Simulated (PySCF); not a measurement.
## Electronic structure of C5H15NSi (SiHMe2(NMeEt)) in real space

```tsv
atom	x (Å)	y (Å)	z (Å)
Si	0.9150	0.7175	0.4283
H	1.2536	0.5622	1.8808
C	2.4845	0.9099	-0.5854
H	2.2721	1.1505	-1.6390
H	3.0974	-0.0037	-0.5543
H	3.0858	1.7375	-0.1760
C	-0.1242	2.2771	0.2343
H	0.4438	3.1743	0.5299
H	-1.0314	2.2315	0.8570
H	-0.4413	2.4076	-0.8132
N	0.0899	-0.7529	-0.0189
C	-0.0067	-1.1965	-1.3854
C	-0.7875	-1.4273	0.9121
C	-2.2697	-1.0984	0.7655
H	0.0980	-2.2968	-1.4488
H	-0.9632	-0.9334	-1.8804
H	0.8006	-0.7616	-1.9937
H	-0.6484	-2.5223	0.8069
H	-0.4619	-1.1796	1.9368
H	-2.8705	-1.6595	1.4984
H	-2.4538	-0.0243	0.9248
H	-2.6462	-1.3567	-0.2364
```

Geometry: PBE0-D3(BJ)/def2-SVP.

The calculation used PySCF, PBE0/pcSseg-1, SCF density, gas phase, non-relativistic.

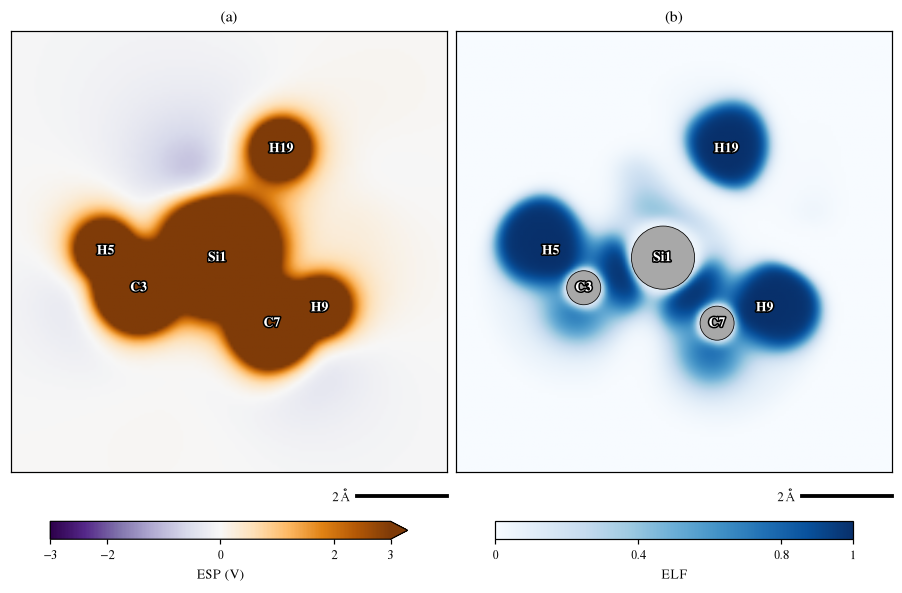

Figure 1. (a) molecular electrostatic potential; (b) ELF on the plane of atoms Si1, C3 and H5. Grey discs cover the atomic cores in the ELF map.

### Interpret the plot.

The section cuts through Si, C and H sites.
C–Si (1.88 Å): the ELF peaks at about 0.95 between the atoms: localised, covalent bonding.
C–H (1.10 Å): the ELF climbs to about 1 towards the hydrogen, as it does in any bond to H; a covalent bond by its length.
In this plane, outside the dense part of the molecule, the potential is most negative (−0.9 V) near N11, which lies off the plane.

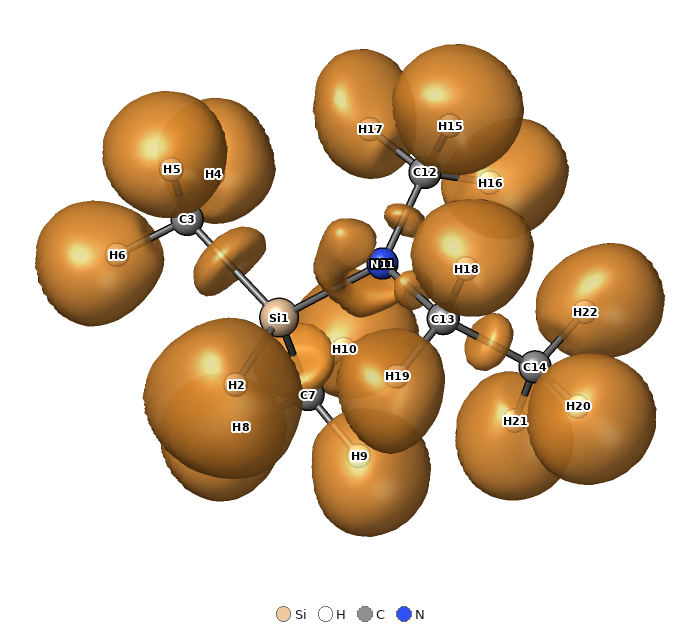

Figure 2. Isosurface of the electron localisation function at 0.85 (orange), seen at an oblique angle. Core shells and regions of very low density are left out.

### What do the ELF domains correspond to?

The ELF exceeds this value in one region between bonded C–C atoms (shared pairs), two regions between bonded C–N atoms (shared pairs), two regions between bonded C–Si atoms (shared pairs), one region between bonded N–Si atoms (shared pairs) and 15 regions around hydrogen nuclei. Along the contacts the grid gives the following. C–N (1.44 Å): the ELF peaks at about 0.90 between the atoms: a shared electron pair. C–C (1.53 Å): the ELF peaks at about 0.95 between the atoms: a shared electron pair.

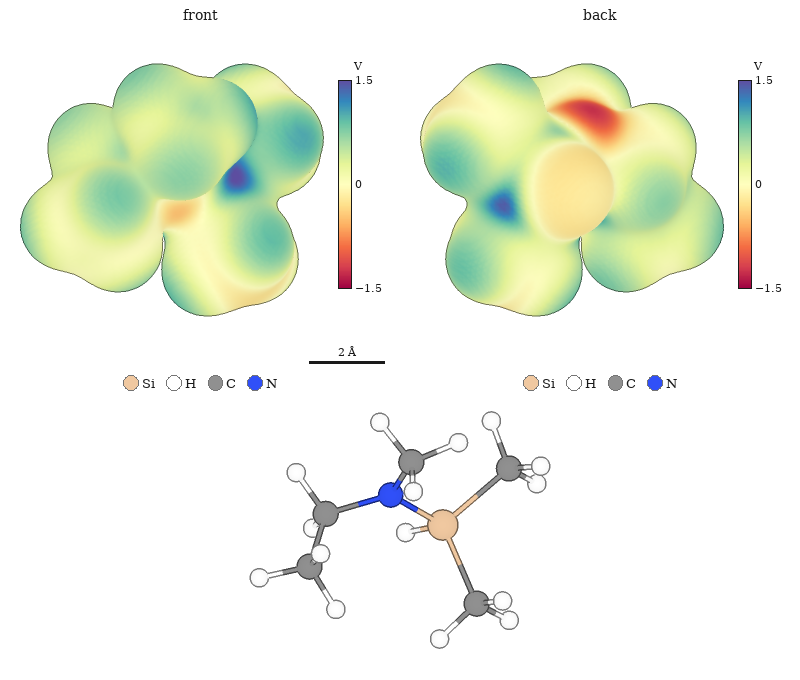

Figure 3. The molecular electrostatic potential painted on the density surface at 0.004 e/bohr³, seen from the front and from behind; red is negative and blue positive. The bare structure is drawn below in the same view.

### Which sites attract a positive test charge, and which a negative one?

A positive charge is drawn to the negative regions and a negative charge to the positive ones. The most negative region (about −1.1 V) lies over N11, the most positive (about +1.3 V) over Si1. N11 is a likely acceptor of a hydrogen bond.

### How polar is the molecule by this calculation?

Its dipole moment is 0.71 D.

The PBE0/pcSseg-1 NMR shielding run behind this (22 atoms in its input) took 24 s (wall time) on 2 threads of Intel Xeon Platinum 8488C, with a peak memory of 1.5 GiB. The host was shared with other jobs, which can slow a run.
